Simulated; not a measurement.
# Run report: CaB₂C₂, single-point calculation

- system: CaB₂C₂ (P4/mbm, 10 atoms in the cell)
- method: DFT PBE, scalar-relativistic, plane waves, PAW, spin-polarised

The structure was made by swapping elements on the sites of another compound; it need not be a known phase. It belongs to a series of runs on one base structure; here: LaB2C2 type (P4/mbm, No. 127).

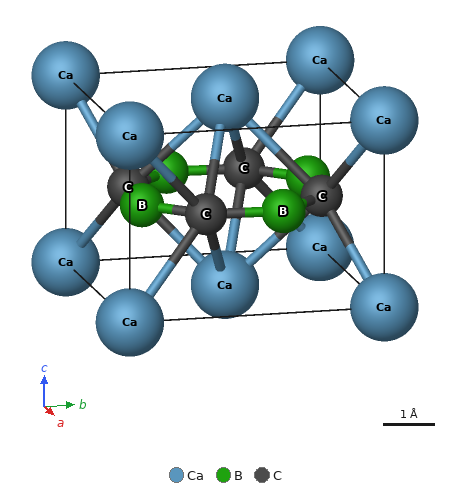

*The structure as given in the input (ball-and-stick view of the cell of the calculation, seen slightly off an axis). An atom can appear more than once, as a periodic image.*

Results in brief

| quantity | value |
| --- | --- |
| outcome | converged |
| space group (tolerance 0.01 Å) | P4/mbm (127) |
| electrons treated | 48 |
| free energy | −5263.9141 eV |
| Fermi energy | 9.096 eV |
| gap on the k-point mesh | none (metallic) |
| net moment of the cell | 0.00 μB |
| integrated absolute moment | 0.00 μB |
| pressure | 13.53 GPa |
| largest force (length of the vector) | 0.015 eV/Å |
| hardware | 1 thread of Arm Neoverse V1, 24 GiB of memory available, shared host |
| wall time | 26 s |
| peak memory | 0.41 GiB |

Notes

Warnings of the run: some starting moments were not kept.

Input
```yaml
crystal:
  lattice:
    - [5.1997796249, 0.0, 0.0]
    - [0.0, 5.1997796249, 0.0]
    - [0.0, 0.0, 3.8105086266]
  atoms:
    - { symbol: Ca, position: [0.0, 0.0, 0.0] }
    - { symbol: Ca, position: [0.5, 0.5, 0.0] }
    - { symbol: B, position: [0.3613, 0.8613, 0.5] }
    - { symbol: B, position: [0.1387, 0.3613, 0.5] }
    - { symbol: B, position: [0.6387, 0.1387, 0.5] }
    - { symbol: B, position: [0.8613, 0.6387, 0.5] }
    - { symbol: C, position: [0.1601, 0.6601, 0.5], spin: 1.0 }
    - { symbol: C, position: [0.3399, 0.1601, 0.5], spin: 1.0 }
    - { symbol: C, position: [0.8399, 0.3399, 0.5], spin: 1.0 }
    - { symbol: C, position: [0.6601, 0.8399, 0.5], spin: 1.0 }
basis:
  ecutwfc: 420
kpoints:
  mp_grid: { grid: [4, 4, 6] }
hamiltonian:
  xc: pbe
scf:
  occupations: { method: gaussian, width: 0.1 }
  lower_state_search: "off"
output:
  forces: true
  stress: true
  eigenvalues: true
  populations: true
magnetization:
  spin_polarized: true
```

Run as:
```bash
dft run input.yaml --threads 1 --pin off --max-ram 2560MiB --backend cpu --events-out ev --progress --plain --runs-dir out
```

Log
```
Engine: dft, aarch64-unknown-linux-gnu
Pseudopotentials: kind: paw
Pseudopotential: Ca, paw, valence charge 10, recommended cutoff 420 eV (normal), Ca.paw
Pseudopotential: B, paw, valence charge 3, recommended cutoff 420 eV (normal), B.paw
Pseudopotential: C, paw, valence charge 4, recommended cutoff 420 eV (normal), C.paw
Functional definition: PBE
  parameter kappa = 0.804
  parameter beta = 0.06672455060314922
  exchange = pbe_x(kappa = kappa, mu = beta*pi^2/3)
  correlation = pbe_c(beta = beta)
Crystal: 10 atoms, lattice volume = 103.027 Å³
Basis set: ecut = 420 eV, 2037 PW (Γ), exchange–correlation on 72×72×54 points (8 copies of the dense FFT grid, shifted against one another)
Bands: 36, of which v1, the nominal top of the filled ones, is band 24 counted from 1 (23 counted from 0)
Symmetry: 16 space group operations
Space group: P4/mbm (ITA 127), of the structure as read, at distance tolerance 4.7e-5 Å
Magnetic group: BNS 127.387 (UNI 1047), of the structure as read, at distance tolerance 4.7e-5 Å
k-points: 24 of 96
Non-local potential: Ca, projectors of the file, l = 0: 3, l = 1: 2, l = 2: 2
Non-local potential: B, projectors of the file, l = 0: 2, l = 1: 2, l = 2: 1
Non-local potential: C, projectors of the file, l = 0: 2, l = 1: 2, l = 2: 1
PAW form: soft (Blöchl's): semilocal exchange-correlation on the pseudo side does not see the compensation charge
PAW one-centre angular grid: Ca, 110 points (default); XC on 64 Gauss nodes
PAW one-centre angular grid: B, 110 points (default); XC on 64 Gauss nodes
PAW one-centre angular grid: C, 110 points (default); XC on 64 Gauss nodes
Initial density: superposition of atomic densities (chi_scale 0.1, normalization cell, long waves kept (reshape's long-wave potential 0.00 eV rms))
Starting moments: Σ|m| = 4 μB on 4 of 10 sites
Initial wavefunctions: pseudopotential atomic-orbital guess
Functional: x = pbe(κ = 0.804, μ = 0.2195149727645171), c = pbe(β = 0.06672455060314922)
SCF iter   1: F=—  HF=-5267.529046 eV  |F-HF|=—  |Δ(HF+E_count)|=         —  Δρ=7.58e-2 (↑4.06e-2 ↓7.58e-2)  dr2=1.29e1  dr2_m=1.01e0  M=0.102 μB ∫|m|=0.878 μB  β_m=0.30  ethr=3.10e-3  ⟨swp⟩=10.7  Hψ=10162  notcnv=0
preconditioner: auto → Kerker (q_TF=auto, 2.402 Å⁻¹)  [metal: Δε(μ)=0.098 eV  Ē_g=15.811 eV  σ=0.100 eV  W_gap=0.47  n_scr=26 (ndim 8)  ℏωp=24.3 eV  f_vac=0.000  D(μ)=0.48/eV (n_scr^D=0)]
spin=Collinear: Kerker preconditioning applied to the charge; magnetization (m = ρ↑ − ρ↓) channel mixes plain (no charge-response kernel on spin).
SCF iter   2: F=—  HF=-5265.920249 eV  |F-HF|=—  |Δ(HF+E_count)|=    1.61e0  Δρ=5.34e-2 (↑3.01e-2 ↓5.34e-2)  dr2=6.92e0  dr2_m=5.10e-1  M=0.105 μB ∫|m|=0.728 μB  β_m=0.30  ethr=3.10e-3  ⟨swp⟩=2.5  Hψ=3091  notcnv=0  defer=293
SCF iter   3: F=—  HF=-5263.803333 eV  |F-HF|=—  |Δ(HF+E_count)|=    2.12e0  Δρ=2.21e-2 (↑2.21e-2 ↓1.80e-2)  dr2=6.39e-1  dr2_m=2.58e-1  M=0.166 μB ∫|m|=0.624 μB  β_m=0.30  ethr=3.10e-3  ⟨swp⟩=3.0  Hψ=2992  notcnv=0  defer=293
SCF iter   4: F=—  HF=-5263.772996 eV  |F-HF|=—  |Δ(HF+E_count)|=   3.03e-2  Δρ=1.34e-2 (↑1.28e-2 ↓1.34e-2)  dr2=1.17e-1  dr2_m=1.47e-1  M=0.098 μB ∫|m|=0.518 μB  β_m=0.30  ethr=1.33e-3  ⟨swp⟩=2.8  Hψ=3152  notcnv=0  defer=301
SCF iter   5: F=—  HF=-5263.826810 eV  |F-HF|=—  |Δ(HF+E_count)|=   5.38e-2  Δρ=1.02e-2 (↑9.81e-3 ↓1.02e-2)  dr2=5.09e-2  dr2_m=8.39e-2  M=0.073 μB ∫|m|=0.428 μB  β_m=0.30  ethr=2.44e-4  ⟨swp⟩=2.2  Hψ=2164  notcnv=0  defer=301
SCF iter   6: F=—  HF=-5263.862979 eV  |F-HF|=—  |Δ(HF+E_count)|=   3.62e-2  Δρ=7.27e-3 (↑7.18e-3 ↓7.27e-3)  dr2=2.72e-3  dr2_m=4.85e-2  M=0.055 μB ∫|m|=0.355 μB  β_m=0.30  ethr=1.06e-4  ⟨swp⟩=2.0  Hψ=2371  notcnv=0  defer=301
SCF iter   7: F=—  HF=-5263.882686 eV  |F-HF|=—  |Δ(HF+E_count)|=   1.97e-2  Δρ=5.54e-3 (↑5.54e-3 ↓5.53e-3)  dr2=1.60e-3  dr2_m=2.83e-2  M=0.044 μB ∫|m|=0.298 μB  β_m=0.30  ethr=5.67e-6  ⟨swp⟩=2.0  Hψ=2197  notcnv=0  defer=301
Mixer restart at iter 7: flushing history
spin-set hold released at iteration 7 (site moments contracting): the magnetisation degrees of freedom join the quasi-Newton model from the next iteration; the mixer history was flushed
SCF iter   8: F=—  HF=-5263.894334 eV  |F-HF|=—  |Δ(HF+E_count)|=   1.16e-2  Δρ=4.28e-3 (↑4.28e-3 ↓4.24e-3)  dr2=1.08e-3  dr2_m=1.68e-2  M=0.036 μB ∫|m|=0.252 μB  β_m=0.65  ethr=3.33e-6  ⟨swp⟩=2.0  Hψ=2197  notcnv=0  defer=301
SCF iter   9: F=—  HF=-5263.913108 eV  |F-HF|=—  |Δ(HF+E_count)|=   1.88e-2  Δρ=6.21e-4 (↑6.21e-4 ↓6.20e-4)  dr2=1.03e-4  dr2_m=3.50e-4  M=0.001 μB ∫|m|=0.070 μB  β_m=0.82  ethr=2.26e-6  ⟨swp⟩=3.1  Hψ=2990  notcnv=0  defer=301
SCF iter  10: F=—  HF=-5263.913992 eV  |F-HF|=—  |Δ(HF+E_count)|=   8.84e-4  Δρ=1.43e-4 (↑1.43e-4 ↓1.43e-4)  dr2=1.28e-5  dr2_m=1.80e-5  M=-0.002 μB ∫|m|=0.018 μB  β_m=0.91  ethr=2.15e-7  ⟨swp⟩=3.4  Hψ=3172  notcnv=0  defer=301
SCF iter  11: F=—  HF=-5263.914118 eV  |F-HF|=—  |Δ(HF+E_count)|=   1.26e-4  Δρ=3.51e-5 (↑2.79e-5 ↓3.51e-5)  dr2=2.23e-6  dr2_m=7.45e-7  M=-0.001 μB ∫|m|=0.004 μB  β_m=0.96  ethr=2.67e-8  ⟨swp⟩=2.3  Hψ=2898  notcnv=0  defer=301
SCF iter  12: F=—  HF=-5263.914122 eV  |F-HF|=—  |Δ(HF+E_count)|=   4.43e-6  Δρ=8.57e-6 (↑8.40e-6 ↓8.57e-6)  dr2=3.38e-7  dr2_m=1.28e-8  M=-0.000 μB ∫|m|=0.000 μB  β_m=0.95  ethr=4.64e-9  ⟨swp⟩=2.0  Hψ=2411  notcnv=0  defer=301
iter 13 did not close the SCF: its close was put off for a magnetic moment that had not settled (scf_convergence_deferred on its scf_iter line)
SCF iter  13: F=-5263.914122 eV  HF=-5263.914122 eV  |F-HF|=4.30e-9  |Δ(HF+E_count)|=   3.89e-8  Δρ=3.55e-6 (↑3.55e-6 ↓2.38e-6)  dr2=5.15e-8  dr2_m=3.16e-9  M=0.000 μB ∫|m|=0.000 μB  β_m=0.97  ethr=2.08e-10  ⟨swp⟩=11.2  Hψ=9151  notcnv=0
iter 14 did not close the SCF: its close was put off for a magnetic moment that had not settled (scf_convergence_deferred on its scf_iter line)
SCF iter  14: F=-5263.914122 eV  HF=-5263.914122 eV  |F-HF|=6.17e-9  |Δ(HF+E_count)|=   1.30e-8  Δρ=1.53e-6 (↑1.34e-6 ↓1.53e-6)  dr2=4.11e-9  dr2_m=1.46e-9  M=0.000 μB ∫|m|=0.000 μB  β_m=0.99  ethr=1.07e-10  ⟨swp⟩=2.0  Hψ=4546  notcnv=0
iter 15 did not close the SCF: its close was put off for a magnetic moment that had not settled (scf_convergence_deferred on its scf_iter line)
SCF iter  15: F=-5263.914122 eV  HF=-5263.914122 eV  |F-HF|=2.53e-10  |Δ(HF+E_count)|=   1.07e-8  Δρ=2.91e-7 (↑2.91e-7 ↓2.78e-7)  dr2=1.29e-10  dr2_m=5.54e-11  M=0.000 μB ∫|m|=0.000 μB  β_m=0.99  ethr=8.56e-12  ⟨swp⟩=1.0  Hψ=4410  notcnv=0
SCF iter  16: F=-5263.914122 eV  HF=-5263.914122 eV  |F-HF|=1.09e-11  |Δ(HF+E_count)|=  4.06e-10  Δρ=6.68e-8 (↑5.66e-8 ↓6.68e-8)  dr2=1.37e-11  dr2_m=1.27e-12  M=0.000 μB ∫|m|=0.000 μB  ethr=1.00e-12  ⟨swp⟩=1.0  Hψ=4104  notcnv=0
WARN: the starting moments were not kept: the SCF closed with an absolute magnetisation of 3.8e-6 μB, where they sum to 4 μB in size (4 sites). That is at most 0.1 of that sum. Measured as dr2_m measures the in/out step, that magnetisation stands 7.7e-13 eV from none, at or under the dr2_threshold of 1.0e-7 eV: it is no larger than a step whose dr2_m would equal this threshold. The system may hold no moment; this SCF shows only that its start led to no more than that. To try another start: raise the starting moments (crystal.atoms[].spin, magnetization.per_species, magnetization.initial_magnetization, or on a non-collinear deck that types none of these the spinor_matrix: blocks that start its atoms; where the total moment is fixed, keep their sum and leave initial_magnetization as it is; typed ones take the place of any that the run laid by itself, positive ones on a crystal's lanthanoids without a Hubbard term where scf.initial_density.shell_occupations: [] is typed) or, if the notice of its spin-set hold's release reads "site moments contracting" or "site moments show no strong build", lengthen the hold (scf.mixing.spin_hold: { on: { confirm: 4 } }). Each may lead to a state that holds a moment. A second SCF, from the converged charge density, with the starting moments and any scf.initial_density.shell_occupations laid on it anew, would have followed, and was not run: the deck does not ask for one (magnetization.retry_lost_moments is false, the default). To let it run, set magnetization.retry_lost_moments: true and run the deck again, where that key's refused combinations let it; where memory then withholds it, that run's warning says so.
SCF 1 converged in 16 iterations: F = -5263.914122 eV  dr2 = 1.37e-11
  greatest PAW one-centre occupation: 0.995 electrons in one spin orbital (limit 2), on the Ca atom at site 1 (counted from 0), in its partial waves of l = 0
```

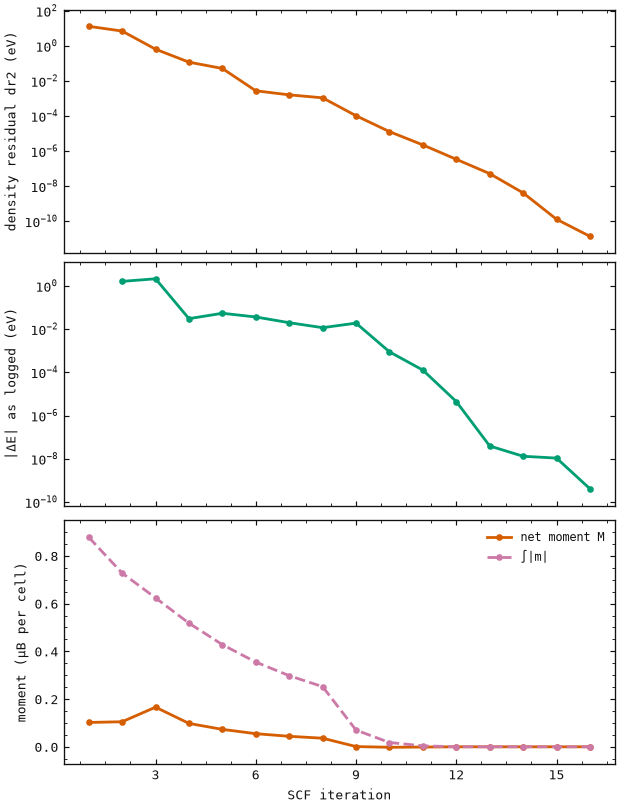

*Convergence of the self-consistent field: density residual dr2, size of the energy change and magnetic moment against the SCF iteration.*

The residual falls at every step. The net moment goes from 0.1 to 0.0 μB per cell, and ∫|m| falls to zero.

```
SCF converged after 16 iterations
Magnetization: 0.0000 μB (24.0000 up, 24.0000 down)
Absolute magnetization: 0.0000 μB (∫|ρ↑−ρ↓|, with the PAW one-centre terms)
Spin contamination: 0.0000 ħ² per cell (⟨S²⟩ above its minimum at these occupations)
Per-site moments (μB) at R_I (Å): [(1.0988940367527423e-7, 1.1256599403205099), (1.0988940366813466e-7, 1.12565994032051), (1.1582587986174667e-7, 0.6103119379571091), (1.1582587984695529e-7, 0.6103119379571095), (1.1582587984141534e-7, 0.6103119379571093), (1.1582587982914937e-7, 0.6103119379571091), (-2.0395066865881332e-7, 0.6103119379571091), (-2.0395066866969684e-7, 0.6103119379571095), (-2.039506686607063e-7, 0.6103119379571093), (-2.0395066867144104e-7, 0.6103119379571091)]
Free energy (F): -5263.914122 eV
Harris-Foulkes:  -5263.914122 eV  (|F-HF|=1.09e-11)
Internal energy: -5263.908140 eV  (E = F + TS)
E sigma→0 (E₀):  -5263.911131 eV
Entropy (-TS):   -0.005982 eV (-0.598 meV/atom)
Fermi energy:    9.095770 eV
--- Per-component energies (eV) ---
  E_band       = -171.301311
  E_kinetic    = 1135.198363
  E_local      = -1840.757704  (includes V_loc(G=0)·N_el)
  E_nonlocal   = 284.908182
  E_hartree    = 580.651102
  E_xc         = -604.026365
  E_vxc        = -744.502581  (∫ρ·V_xc dr)
  E_paw        = -2429.074346  (= ΣΔE_a)
  E_vpaw       = -167.449791  (= ΣTr[D̂ρ^β])
  E_aug_tail   = 0.000007  (compensation charges beyond the density's cutoff)
  E_ewald      = -2390.807379
  E_smearing   = -0.005982  (= −TS)
  E_closure    = -0.000000  (closes the sum)
  Σ components = -5263.914122   (vs F -5263.914122, Δ=0.00e0)
--- Forces (eV/Å), atoms counted from 1 ---
  atom   1  Ca     0.00000000     0.00000000     0.00000000
  atom   2  Ca     0.00000000    -0.00000000     0.00000000
  atom   3  B     -0.01064466    -0.01064466     0.00000000
  atom   4  B      0.01064466    -0.01064466     0.00000000
  atom   5  B      0.01064466     0.01064466     0.00000000
  atom   6  B     -0.01064466     0.01064466     0.00000000
  atom   7  C      0.00015762     0.00015762     0.00000000
  atom   8  C     -0.00015762     0.00015762     0.00000000
  atom   9  C     -0.00015762    -0.00015762     0.00000000
  atom  10  C      0.00015762    -0.00015762     0.00000000
  max |Σ_I F_I| component: 3.12e-17 eV/Å
--- Stress (GPa, compression-positive) ---
       21.230672       0.000000       0.000000
        0.000000      21.230672       0.000000
        0.000000       0.000000      -1.874460
  P = ⅓ Tr σ = 13.5290 GPa (135.290 kbar)
--- Band table (eV; the first three rows and the last of 48) ---
  k-point 0 ↑: bands = ["-31.0543", "-31.0296", "-12.2501", "-12.2501", "-12.0829", "-12.0737", "-12.0737", "-12.0274", "-5.8304", "-3.8713", "-1.8693", "-1.8693", "1.4507", "1.9415", "2.5539", "3.2750", "3.2750", "4.7112", "7.3675", "7.3675", "8.0870", "8.5012", "8.6516", "8.6516", "10.1576", "11.6990", "12.1689", "12.4791", "12.4791", "12.9371", "14.6216", "14.6491", "14.7652", "15.3657", "16.0871", "16.0871"]
  k-point 1 ↑: bands = ["-31.0520", "-31.0275", "-12.2383", "-12.2383", "-12.1436", "-12.0678", "-12.0678", "-12.0664", "-5.6932", "-3.8250", "-1.9200", "-1.9200", "1.5269", "1.9921", "2.7343", "3.2168", "3.2168", "4.0771", "7.3306", "7.3306", "7.3337", "8.5649", "8.6376", "8.6376", "10.6309", "11.0470", "12.5910", "12.5910", "12.8409", "14.5702", "14.7174", "14.7771", "15.1922", "15.3286", "15.4636", "15.4636"]
  k-point 2 ↑: bands = ["-31.0473", "-31.0232", "-12.2603", "-12.2144", "-12.2144", "-12.1433", "-12.0561", "-12.0561", "-5.4088", "-3.7290", "-2.0211", "-2.0211", "1.6916", "2.1034", "3.0748", "3.1017", "3.1017", "3.1111", "6.3245", "7.2651", "7.2651", "8.6161", "8.6161", "8.7002", "9.3690", "12.6731", "12.9085", "12.9085", "14.5514", "14.6710", "14.7895", "14.7895", "15.0153", "15.1349", "15.7505", "15.7505"]
  k-point 23 ↓: bands = ["-31.0329", "-31.0329", "-12.2381", "-12.2381", "-12.2279", "-12.2279", "-12.0347", "-12.0347", "-4.7112", "-4.7112", "-2.1364", "-2.1364", "1.9614", "1.9614", "4.5636", "4.5636", "4.6373", "4.6373", "5.2110", "5.2110", "6.0566", "6.0566", "7.1784", "7.1784", "11.4742", "11.4742", "14.1731", "14.1731", "14.6335", "14.6335", "14.7005", "14.7005", "15.3646", "15.3646", "15.7787", "15.7787"]
--- Löwdin populations: 10 sites ---
  site symbol       q [e]    m [muB]
     0     Ca      8.1474     0.0000
     1     Ca      8.1474     0.0000
     2      B      3.1878     0.0000
     3      B      3.1878     0.0000
     4      B      3.1878     0.0000
     5      B      3.1878     0.0000
     6      C      4.5995    -0.0000
     7      C      4.5995    -0.0000
     8      C      4.5995    -0.0000
     9      C      4.5995    -0.0000
  spilling = 0.011577 (of n_electrons = 48.000000)
```

File populations.tsv
```
# site	symbol	l	j	q_up	q_dn
# orbitals = lowdin
# n_electrons = 48.000000
# spilling = 0.011577
0	Ca	0_3S	-	0.987837	0.987837
0	Ca	0_4S	-	0.095440	0.095440
0	Ca	1_3P	-	2.990446	2.990446
1	Ca	0_3S	-	0.987837	0.987837
1	Ca	0_4S	-	0.095440	0.095440
1	Ca	1_3P	-	2.990446	2.990446
2	B	0_2S	-	0.351694	0.351694
2	B	1_2P	-	1.242212	1.242212
3	B	0_2S	-	0.351694	0.351694
3	B	1_2P	-	1.242212	1.242212
4	B	0_2S	-	0.351694	0.351694
4	B	1_2P	-	1.242212	1.242212
5	B	0_2S	-	0.351694	0.351694
5	B	1_2P	-	1.242212	1.242212
6	C	0_2S	-	0.497958	0.497958
6	C	1_2P	-	1.801812	1.801812
7	C	0_2S	-	0.497958	0.497958
7	C	1_2P	-	1.801812	1.801812
8	C	0_2S	-	0.497958	0.497958
8	C	1_2P	-	1.801812	1.801812
9	C	0_2S	-	0.497958	0.497958
9	C	1_2P	-	1.801812	1.801812
```

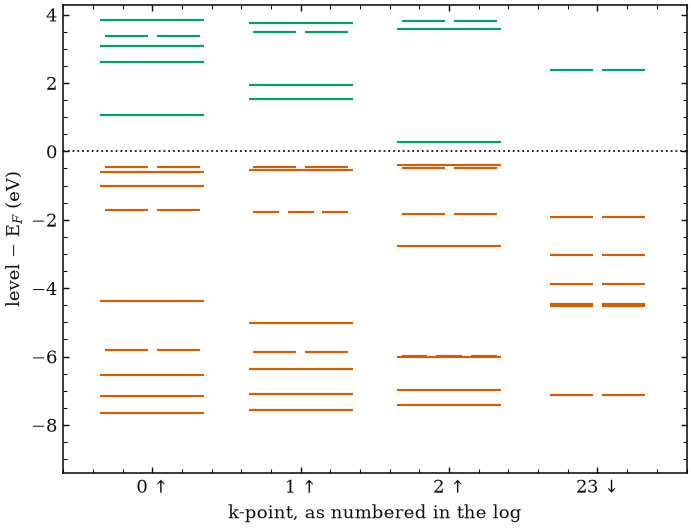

*Kohn–Sham levels near the Fermi level (dotted) at the few k-points that the log prints; levels within 0.02 eV of each other stand side by side.*

The system is metallic on the full mesh.
